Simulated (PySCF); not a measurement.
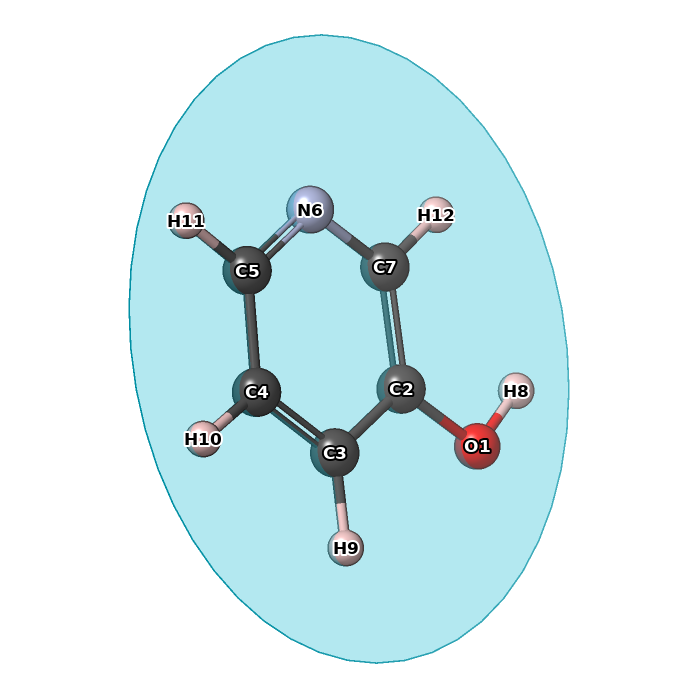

A disc through the centre of mass is drawn in. Depth is shown by fading: the farther an atom, the more it takes the colour of the background. Computed geometry: PBE0-D3(BJ)/def2-SVP optimisation. No frequency run is at hand to confirm it as a minimum.

Q: Is the plane of the disc a mirror plane of the structure?

A: Yes. The reflection leaves O1, C2, C3, C4, C5, N6, C7, H8, H9, H10, H11, H12 in place. The point group is Cs.

The PBE0-D3(BJ)/def2-SVP geometry optimisation behind this (12 atoms in its input) needed 70 s of wall time on one thread (processor not recorded).
